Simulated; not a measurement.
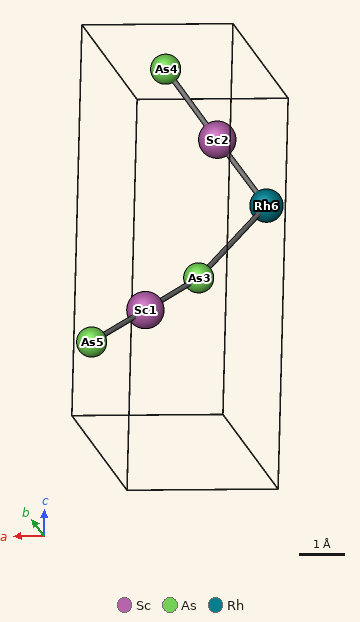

Figure 1. The structure as given in the input (ball-and-stick view of the cell of the calculation, seen at an oblique angle; atoms are numbered from 1 in the order of the input).

Run report: Sc$_{2}$RhAs$_{3}$, geometry relaxation (part 1 of 3)

System: Sc$_{2}$RhAs$_{3}$ (Cm, 6 atoms in the cell).
Method: DFT, PBEsol, plane waves, PAW, no spin polarisation.

The structure was built on a prototype by a generator; it need not be a known phase. Figures and captions count atoms from 1; the log counts them from 0 in places.

Input file
```yaml
crystal:
  lattice:
    - [2.80015809, -1.93958999, 0.0]
    - [2.80015809, 1.93958999, 0.0]
    - [-0.27675059, 0.0, 10.49039224]
  atoms:
    - { symbol: Sc, position: [0.659792, 0.659792, 0.334058] }
    - { symbol: Sc, position: [0.335547, 0.335547, 0.830959] }
    - { symbol: As, position: [0.407626, 0.407626, 0.463779] }
    - { symbol: As, position: [0.592274, 0.592274, 0.96314] }
    - { symbol: As, position: [0.91399, 0.91399, 0.204595] }
    - { symbol: Rh, position: [0.090772, 0.090772, 0.708188] }
kpoints:
  mp_grid: { grid: [6, 6, 2] }
hamiltonian:
  xc: pbesol
scf:
  occupations: { method: fermi_dirac, width: 0.03 }
relax:
  f_tol: 0.01
  cell: {}
  max_steps: 120
```

Hardware: 2 threads of Intel Xeon @ 2.50GHz (Skylake/Cascade Lake), 32 GiB of memory available, shared host.

Command:
```bash
dft run input.yaml --threads 2 --pin off --max-ram 2211MiB --backend cpu --events-out ev --progress --plain --runs-dir out
```

Output
```
Engine: dft, x86_64-unknown-linux-gnu
Pseudopotentials: kind: paw
Pseudopotential: Sc, paw, valence charge 11, recommended cutoff 420 eV (normal), Sc.paw
Pseudopotential: As, paw, valence charge 15, recommended cutoff 420 eV (normal), As.paw
Pseudopotential: Rh, paw, valence charge 17, recommended cutoff 420 eV (normal), Rh.paw
Functional definition: PBEsol
  exchange = pbesol_x
  correlation = pbesol_c
Crystal: 6 atoms, lattice volume = 113.950 Å³
Basis set: ecut = 420 eV, 2245 PW (Γ), exchange–correlation on 48×48×144 points (8 copies of the dense FFT grid, shifted against one another)
Bands: 51, of which v1, the nominal top of the filled ones, is band 42 counted from 1 (41 counted from 0)
Symmetry: 2 space group operations
Space group: Cm (ITA 8), of the structure as read, at distance tolerance 4.8e-5 Å
k-points: 26 of 72 (time reversal used)
Non-local potential: Sc, projectors of the file, l = 0: 3, l = 1: 2, l = 2: 3, l = 3: 1
Non-local potential: As, projectors of the file, l = 0: 2, l = 1: 2, l = 2: 3, l = 3: 1
Non-local potential: Rh, projectors of the file, l = 0: 3, l = 1: 2, l = 2: 2, l = 3: 1
PAW form: soft (Blöchl's): semilocal exchange-correlation on the pseudo side does not see the compensation charge
PAW frozen core: Sc, regenerated for the run's functional, and the local potential with it (the file was generated under x = pbe(κ = 0.804, μ = 0.2195149727645171), c = pbe(β = 0.06672455060314922))
PAW frozen core: As, regenerated for the run's functional, and the local potential with it (the file was generated under x = pbe(κ = 0.804, μ = 0.2195149727645171), c = pbe(β = 0.06672455060314922))
PAW frozen core: Rh, regenerated for the run's functional, and the local potential with it (the file was generated under x = pbe(κ = 0.804, μ = 0.2195149727645171), c = pbe(β = 0.06672455060314922))
PAW one-centre angular grid: Sc, 590 points (default); XC on 64 Gauss nodes
PAW one-centre angular grid: As, 590 points (default); XC on 64 Gauss nodes
PAW one-centre angular grid: Rh, 590 points (default); XC on 64 Gauss nodes
Initial density: superposition of atomic densities (neutral atoms: chi_scale 0, normalization atom), corrected by the library's trained network
Initial wavefunctions: pseudopotential atomic-orbital guess
Functional: x = pbesol(κ = 0.804, μ = 0.12345679012345678), c = pbesol(β = 0.046)
SCF iter   1: F=—  HF=-24992.086314 eV  |F-HF|=—  |Δ(HF+E_count)|=         —  Δρ=2.19e-2  dr2=1.20e0  ethr=1.77e-3  ⟨swp⟩=6.2  Hψ=4600  notcnv=0
preconditioner: auto → Kerker (q_TF=auto, 2.593 Å⁻¹)  [metal: Δε(μ)=0.013 eV  Ē_g=6.739 eV  σ=0.030 eV  W_gap=0.10  n_scr=38 (ndim 8)  ℏωp=19.1 eV  f_vac=0.002  D(μ)=6.04/eV (n_scr^D=56)]
SCF iter   2: F=—  HF=-24992.012527 eV  |F-HF|=—  |Δ(HF+E_count)|=   7.38e-2  Δρ=1.03e-2  dr2=4.28e-1  ethr=1.43e-3  ⟨swp⟩=1.3  Hψ=1546  notcnv=0  defer=11
SCF iter   3: F=—  HF=-24991.978980 eV  |F-HF|=—  |Δ(HF+E_count)|=   3.35e-2  Δρ=1.97e-3  dr2=2.95e-2  ethr=5.10e-4  ⟨swp⟩=2.0  Hψ=1423  notcnv=0  defer=54
SCF iter   4: F=—  HF=-24991.976910 eV  |F-HF|=—  |Δ(HF+E_count)|=   2.07e-3  Δρ=5.38e-4  dr2=1.03e-3  ethr=3.51e-5  ⟨swp⟩=2.0  Hψ=1435  notcnv=0  defer=65
SCF iter   5: F=—  HF=-24991.976797 eV  |F-HF|=—  |Δ(HF+E_count)|=   1.13e-4  Δρ=2.88e-4  dr2=4.14e-4  ethr=1.23e-6  ⟨swp⟩=2.1  Hψ=2194  notcnv=0  defer=59
SCF iter   6: F=—  HF=-24991.976744 eV  |F-HF|=—  |Δ(HF+E_count)|=   5.30e-5  Δρ=1.21e-4  dr2=6.38e-5  ethr=4.93e-7  ⟨swp⟩=2.0  Hψ=2001  notcnv=0  defer=59
SCF iter   7: F=—  HF=-24991.976720 eV  |F-HF|=—  |Δ(HF+E_count)|=   2.40e-5  Δρ=6.49e-5  dr2=9.58e-6  ethr=7.59e-8  ⟨swp⟩=2.0  Hψ=2236  notcnv=0  defer=59
SCF iter   8: F=—  HF=-24991.976720 eV  |F-HF|=—  |Δ(HF+E_count)|=   2.48e-7  Δρ=1.82e-5  dr2=1.35e-6  ethr=1.14e-8  ⟨swp⟩=2.1  Hψ=1681  notcnv=0  defer=59
SCF iter   9: F=—  HF=-24991.976720 eV  |F-HF|=—  |Δ(HF+E_count)|=   3.45e-8  Δρ=1.06e-5  dr2=1.60e-7  ethr=1.61e-9  ⟨swp⟩=2.5  Hψ=1974  notcnv=0  defer=59
SCF iter  10: F=-24991.976720 eV  HF=-24991.976720 eV  |F-HF|=6.64e-8  |Δ(HF+E_count)|=   4.54e-9  Δρ=3.68e-6  dr2=4.68e-8  ethr=1.19e-10  ⟨swp⟩=4.0  Hψ=4451  notcnv=0
SCF 1 converged in 10 iterations: F = -24991.976720 eV  dr2 = 4.68e-8
  greatest PAW one-centre occupation: 1.001 electrons in one spin orbital (limit 2), on the Rh atom at site 5 (counted from 0), in its partial waves of l = 1
relax step   1: F+E_penalty+E_count = -24991.97671966 eV  Δ(F+E_penalty+E_count) = +0.000e0 eV  max|allowed force component| = 8.813e0 eV/Å  Δτ_max = 0.0000 Å  P = +35.140 GPa  Ω = 113.950 Å³  (10 SCF iters, dr2 threshold 1.00e-7 eV, accepted)
Crystal: 6 atoms, lattice volume = 119.265 Å³
Basis set: ecut = 420 eV, 2337 PW (Γ), exchange–correlation on 48×48×144 points (8 copies of the dense FFT grid, shifted against one another)
Initial density: handed on by an earlier stage of this run
Initial wavefunctions: those handed on with the density
SCF iter   1: F=—  HF=-24999.026678 eV  |F-HF|=—  |Δ(HF+E_count)|=         —  Δρ=3.89e-2  dr2=4.77e0  ethr=3.10e-3  ⟨swp⟩=6.7  Hψ=4595  notcnv=0
preconditioner: auto → Kerker (q_TF=auto, 2.573 Å⁻¹)  [metal: Δε(μ)=0.016 eV  Ē_g=6.720 eV  σ=0.030 eV  W_gap=0.13  n_scr=38 (ndim 8)  ℏωp=18.6 eV  f_vac=0.001  D(μ)=4.55/eV (n_scr^D=42)]
SCF iter   2: F=—  HF=-24998.618722 eV  |F-HF|=—  |Δ(HF+E_count)|=   4.08e-1  Δρ=1.87e-2  dr2=1.36e0  ethr=3.10e-3  ⟨swp⟩=2.2  Hψ=1711  notcnv=0  defer=50
SCF iter   3: F=—  HF=-24998.447072 eV  |F-HF|=—  |Δ(HF+E_count)|=   1.72e-1  Δρ=3.58e-3  dr2=3.56e-2  ethr=1.62e-3  ⟨swp⟩=3.0  Hψ=1786  notcnv=0  defer=50
SCF iter   4: F=—  HF=-24998.443531 eV  |F-HF|=—  |Δ(HF+E_count)|=   3.54e-3  Δρ=1.12e-3  dr2=6.42e-3  ethr=4.23e-5  ⟨swp⟩=2.3  Hψ=2517  notcnv=0  defer=52
SCF iter   5: F=—  HF=-24998.442016 eV  |F-HF|=—  |Δ(HF+E_count)|=   1.51e-3  Δρ=5.92e-4  dr2=2.08e-3  ethr=7.64e-6  ⟨swp⟩=2.0  Hψ=2067  notcnv=0  defer=52
SCF iter   6: F=—  HF=-24998.441792 eV  |F-HF|=—  |Δ(HF+E_count)|=   2.24e-4  Δρ=3.01e-4  dr2=1.74e-4  ethr=2.48e-6  ⟨swp⟩=2.0  Hψ=2097  notcnv=0  defer=52
SCF iter   7: F=—  HF=-24998.441775 eV  |F-HF|=—  |Δ(HF+E_count)|=   1.65e-5  Δρ=1.33e-4  dr2=6.39e-5  ethr=2.07e-7  ⟨swp⟩=2.0  Hψ=1607  notcnv=0  defer=52
SCF iter   8: F=—  HF=-24998.441772 eV  |F-HF|=—  |Δ(HF+E_count)|=   3.75e-6  Δρ=3.16e-5  dr2=2.38e-6  ethr=7.61e-8  ⟨swp⟩=1.9  Hψ=1378  notcnv=0  defer=52
SCF iter   9: F=—  HF=-24998.441772 eV  |F-HF|=—  |Δ(HF+E_count)|=   6.77e-8  Δρ=1.85e-5  dr2=5.28e-7  ethr=7.14e-10  ⟨swp⟩=4.0  Hψ=4692  notcnv=0
SCF iter  10: F=-24998.441771 eV  HF=-24998.441771 eV  |F-HF|=8.42e-8  |Δ(HF+E_count)|=   4.12e-7  Δρ=9.42e-6  dr2=1.67e-7  ethr=6.28e-10  ⟨swp⟩=4.0  Hψ=4421  notcnv=0
SCF 2 converged in 10 iterations: F = -24998.441771 eV  dr2 = 1.67e-7
  greatest PAW one-centre occupation: 1.000 electrons in one spin orbital (limit 2), on the Rh atom at site 5 (counted from 0), in its partial waves of l = 0
relax step   2: F+E_penalty+E_count = -24998.44177107 eV  Δ(F+E_penalty+E_count) = -6.465e0 eV  max|allowed force component| = 4.380e0 eV/Å  Δτ_max = 0.1948 Å  P = +11.060 GPa  Ω = 119.265 Å³  energy of the carried Pulay correction = -1.236e-3 eV  (10 SCF iters, dr2 threshold 6.00e-7 eV, accepted)
[... from here on the SCF iterations and repeated set-up lines of each step are left out, up to the last step ...]
SCF 3 converged in 8 iterations: F = -25000.996001 eV  dr2 = 4.81e-7
relax step   3: F+E_penalty+E_count = -25000.99600146 eV  Δ(F+E_penalty+E_count) = -2.554e0 eV  max|allowed force component| = 3.039e0 eV/Å  Δτ_max = 0.1942 Å  P = +4.342 GPa  Ω = 116.573 Å³  energy of the carried Pulay correction = -6.170e-4 eV  (8 SCF iters, dr2 threshold 6.00e-7 eV, accepted)
SCF 4 converged in 8 iterations: F = -25002.251807 eV  dr2 = 2.94e-7
relax step   4: F+E_penalty+E_count = -25002.25180711 eV  Δ(F+E_penalty+E_count) = -1.256e0 eV  max|allowed force component| = 1.804e0 eV/Å  Δτ_max = 0.1945 Å  P = +3.002 GPa  Ω = 114.399 Å³  energy of the carried Pulay correction = -1.065e-4 eV  (8 SCF iters, dr2 threshold 6.00e-7 eV, accepted)
SCF 5 converged in 8 iterations: F = -25002.873281 eV  dr2 = 3.50e-7
relax step   5: F+E_penalty+E_count = -25002.87328059 eV  Δ(F+E_penalty+E_count) = -6.215e-1 eV  max|allowed force component| = 1.036e0 eV/Å  Δτ_max = 0.1949 Å  P = +1.766 GPa  Ω = 114.042 Å³  energy of the carried Pulay correction = -2.195e-5 eV  (8 SCF iters, dr2 threshold 6.00e-7 eV, accepted)
SCF 6 converged in 9 iterations: F = -25003.229475 eV  dr2 = 2.14e-7
relax step   6: F+E_penalty+E_count = -25003.22947481 eV  Δ(F+E_penalty+E_count) = -3.562e-1 eV  max|allowed force component| = 7.057e-1 eV/Å  Δτ_max = 0.1569 Å  P = +3.378 GPa  Ω = 112.784 Å³  energy of the carried Pulay correction = +2.788e-4 eV  (9 SCF iters, dr2 threshold 6.00e-7 eV, accepted)
SCF 7 converged in 9 iterations: F = -25003.492650 eV  dr2 = 1.41e-7
relax step   7: F+E_penalty+E_count = -25003.49264997 eV  Δ(F+E_penalty+E_count) = -2.632e-1 eV  max|allowed force component| = 7.038e-1 eV/Å  Δτ_max = 0.1476 Å  P = -0.152 GPa  Ω = 116.475 Å³  energy of the carried Pulay correction = -5.943e-4 eV  (9 SCF iters, dr2 threshold 6.00e-7 eV, accepted)
SCF 8 converged in 9 iterations: F = -25003.695990 eV  dr2 = 2.86e-7
relax step   8: F+E_penalty+E_count = -25003.69598995 eV  Δ(F+E_penalty+E_count) = -2.033e-1 eV  max|allowed force component| = 4.385e-1 eV/Å  Δτ_max = 0.1956 Å  P = -0.098 GPa  Ω = 115.662 Å³  energy of the carried Pulay correction = -4.044e-4 eV  (9 SCF iters, dr2 threshold 6.00e-7 eV, accepted)
SCF 9 converged in 8 iterations: F = -25003.882912 eV  dr2 = 1.25e-7
relax step   9: F+E_penalty+E_count = -25003.88291228 eV  Δ(F+E_penalty+E_count) = -1.869e-1 eV  max|allowed force component| = 3.552e-1 eV/Å  Δτ_max = 0.1946 Å  P = +0.187 GPa  Ω = 114.515 Å³  energy of the carried Pulay correction = -1.342e-4 eV  (8 SCF iters, dr2 threshold 6.00e-7 eV, accepted)
SCF 10 converged in 9 iterations: F = -25004.115552 eV  dr2 = 1.69e-7
relax step  10: F+E_penalty+E_count = -25004.11555248 eV  Δ(F+E_penalty+E_count) = -2.326e-1 eV  max|allowed force component| = 6.102e-1 eV/Å  Δτ_max = 0.1947 Å  P = +0.595 GPa  Ω = 113.252 Å³  energy of the carried Pulay correction = +1.665e-4 eV  (9 SCF iters, dr2 threshold 6.00e-7 eV, accepted)
SCF 11 converged in 8 iterations: F = -25004.400300 eV  dr2 = 1.74e-7
relax step  11: F+E_penalty+E_count = -25004.40030021 eV  Δ(F+E_penalty+E_count) = -2.847e-1 eV  max|allowed force component| = 8.779e-1 eV/Å  Δτ_max = 0.1946 Å  P = +0.293 GPa  Ω = 112.411 Å³  energy of the carried Pulay correction = +3.686e-4 eV  (8 SCF iters, dr2 threshold 6.00e-7 eV, accepted)
SCF 12 converged in 8 iterations: F = -25004.655942 eV  dr2 = 1.80e-7
relax step  12: F+E_penalty+E_count = -25004.65594190 eV  Δ(F+E_penalty+E_count) = -2.556e-1 eV  max|allowed force component| = 7.123e-1 eV/Å  Δτ_max = 0.1934 Å  P = +0.441 GPa  Ω = 110.718 Å³  energy of the carried Pulay correction = +7.802e-4 eV  (8 SCF iters, dr2 threshold 6.00e-7 eV, accepted)
SCF 13 converged in 8 iterations: F = -25004.794982 eV  dr2 = 4.42e-7
relax step  13: F+E_penalty+E_count = -25004.79498203 eV  Δ(F+E_penalty+E_count) = -1.390e-1 eV  max|allowed force component| = 7.337e-1 eV/Å  Δτ_max = 0.1947 Å  P = +0.125 GPa  Ω = 110.487 Å³  energy of the carried Pulay correction = +8.368e-4 eV  (8 SCF iters, dr2 threshold 6.00e-7 eV, accepted)
SCF 14 converged in 9 iterations: F = -25004.920540 eV  dr2 = 1.12e-7
relax step  14: F+E_penalty+E_count = -25004.92053977 eV  Δ(F+E_penalty+E_count) = -1.256e-1 eV  max|allowed force component| = 5.166e-1 eV/Å  Δτ_max = 0.1093 Å  P = +0.151 GPa  Ω = 109.834 Å³  energy of the carried Pulay correction = +9.976e-4 eV  (9 SCF iters, dr2 threshold 6.00e-7 eV, accepted)
SCF 15 converged in 9 iterations: F = -25005.052888 eV  dr2 = 3.40e-7
relax step  15: F+E_penalty+E_count = -25005.05288799 eV  Δ(F+E_penalty+E_count) = -1.323e-1 eV  max|allowed force component| = 3.504e-1 eV/Å  Δτ_max = 0.1561 Å  P = +0.337 GPa  Ω = 106.872 Å³  energy of the carried Pulay correction = +1.738e-3 eV  (9 SCF iters, dr2 threshold 6.00e-7 eV, accepted)
SCF 16 converged in 8 iterations: F = -25004.732989 eV  dr2 = 5.51e-8
relax step  16: F+E_penalty+E_count = -25004.73298920 eV  Δ(F+E_penalty+E_count) = +3.199e-1 eV  max|allowed force component| = 1.943e0 eV/Å  Δτ_max = 0.1948 Å  P = +2.138 GPa  Ω = 105.852 Å³  energy of the carried Pulay correction = +1.998e-3 eV  (8 SCF iters, dr2 threshold 6.00e-7 eV, rejected (line search))
SCF 17 converged in 11 iterations: F = -25005.086911 eV  dr2 = 5.74e-11
relax step  17: F+E_penalty+E_count = -25005.08691052 eV  Δ(F+E_penalty+E_count) = -3.402e-2 eV  max|allowed force component| = 2.085e-1 eV/Å  Δτ_max = 0.0947 Å  P = -0.539 GPa  Ω = 106.689 Å³  energy of the carried Pulay correction = +1.785e-3 eV  (11 SCF iters, accepted)
SCF 18 converged in 8 iterations: F = -25005.093418 eV  dr2 = 1.28e-7
relax step  18: F+E_penalty+E_count = -25005.09341804 eV  Δ(F+E_penalty+E_count) = -6.508e-3 eV  max|allowed force component| = 1.098e-1 eV/Å  Δτ_max = 0.0662 Å  P = +0.251 GPa  Ω = 105.705 Å³  energy of the carried Pulay correction = +2.036e-3 eV  (8 SCF iters, dr2 threshold 6.00e-7 eV, accepted)
SCF 19 converged in 7 iterations: F = -25005.098248 eV  dr2 = 4.78e-7
relax step  19: F+E_penalty+E_count = -25005.09824824 eV  Δ(F+E_penalty+E_count) = -4.830e-3 eV  max|allowed force component| = 8.769e-2 eV/Å  Δτ_max = 0.0342 Å  P = -0.096 GPa  Ω = 106.139 Å³  energy of the carried Pulay correction = +1.925e-3 eV  (7 SCF iters, dr2 threshold 6.00e-7 eV, accepted)
SCF 20 converged in 6 iterations: F = -25005.098750 eV  dr2 = 4.24e-7
relax step  20: F+E_penalty+E_count = -25005.09874990 eV  Δ(F+E_penalty+E_count) = -5.017e-4 eV  max|allowed force component| = 9.330e-2 eV/Å  Δτ_max = 0.0223 Å  P = -0.283 GPa  Ω = 106.258 Å³  energy of the carried Pulay correction = +1.895e-3 eV  (6 SCF iters, dr2 threshold 5.15e-7 eV, accepted)
SCF 21 converged in 6 iterations: F = -25005.100936 eV  dr2 = 3.39e-7
relax step  21: F+E_penalty+E_count = -25005.10093647 eV  Δ(F+E_penalty+E_count) = -2.187e-3 eV  max|allowed force component| = 3.508e-2 eV/Å  Δτ_max = 0.0155 Å  P = -0.010 GPa  Ω = 105.860 Å³  energy of the carried Pulay correction = +1.996e-3 eV  (6 SCF iters, dr2 threshold 6.00e-7 eV, accepted)
SCF 22 converged in 6 iterations: F = -25005.101221 eV  dr2 = 7.02e-8
relax step  22: F+E_penalty+E_count = -25005.10122080 eV  Δ(F+E_penalty+E_count) = -2.843e-4 eV  max|allowed force component| = 7.851e-3 eV/Å  Δτ_max = 0.0094 Å  P = +0.008 GPa  Ω = 105.837 Å³  energy of the carried Pulay correction = +2.002e-3 eV  (6 SCF iters, dr2 threshold 7.69e-8 eV, accepted)
SCF 23 converged in 7 iterations: F = -25005.101279 eV  dr2 = 4.45e-9
relax step  23: F+E_penalty+E_count = -25005.10127928 eV  Δ(F+E_penalty+E_count) = -5.849e-5 eV  max|allowed force component| = 4.692e-3 eV/Å  Δτ_max = 0.0043 Å  P = +0.013 GPa  Ω = 105.842 Å³  energy of the carried Pulay correction = +2.001e-3 eV  (7 SCF iters, dr2 threshold 7.05e-9 eV, accepted)
SCF 24 converged in 10 iterations: F = -25005.328345 eV  dr2 = 1.82e-11
relax step  24: F+E_penalty+E_count = -25005.32834492 eV  Δ(F+E_penalty+E_count) = -2.271e-1 eV  max|allowed force component| = 2.861e-2 eV/Å  Δτ_max = 0.0000 Å  P = +2.573 GPa  Ω = 105.842 Å³  stress off target by 7.27e0 GPa  SCF on the basis re-selected at this cell (its energy is not comparable with the rows above)  (10 SCF iters)
SCF 25 converged in 8 iterations: F = -25005.405645 eV  dr2 = 3.11e-7
relax step  25: F+E_penalty+E_count = -25005.40564525 eV  Δ(F+E_penalty+E_count) = -7.730e-2 eV  max|allowed force component| = 1.797e-1 eV/Å  Δτ_max = 0.0690 Å  P = -0.591 GPa  Ω = 108.760 Å³  energy of the carried Pulay correction = -5.856e-4 eV  (8 SCF iters, dr2 threshold 6.00e-7 eV, accepted)
SCF 26 converged in 7 iterations: F = -25005.416811 eV  dr2 = 4.62e-7
relax step  26: F+E_penalty+E_count = -25005.41681144 eV  Δ(F+E_penalty+E_count) = -1.117e-2 eV  max|allowed force component| = 2.063e-1 eV/Å  Δτ_max = 0.0418 Å  P = +0.731 GPa  Ω = 107.527 Å³  energy of the carried Pulay correction = -3.759e-4 eV  (7 SCF iters, dr2 threshold 6.00e-7 eV, accepted)
SCF 27 converged in 8 iterations: F = -25005.412844 eV  dr2 = 8.68e-8
relax step  27: F+E_penalty+E_count = -25005.41284446 eV  Δ(F+E_penalty+E_count) = +3.967e-3 eV  max|allowed force component| = 2.692e-1 eV/Å  Δτ_max = 0.1064 Å  P = -0.425 GPa  Ω = 107.771 Å³  energy of the carried Pulay correction = -4.167e-4 eV  (8 SCF iters, dr2 threshold 6.00e-7 eV, rejected (line search))
SCF 28 converged in 12 iterations: F = -25005.428984 eV  dr2 = 3.33e-11
```

Timing: the PBEsol relaxation behind this (6 atoms in its input) took 5.4 min of wall time on 2 threads of Intel Xeon Platinum 8259CL (Skylake/Cascade Lake). The machine was shared, and the program was a development build.
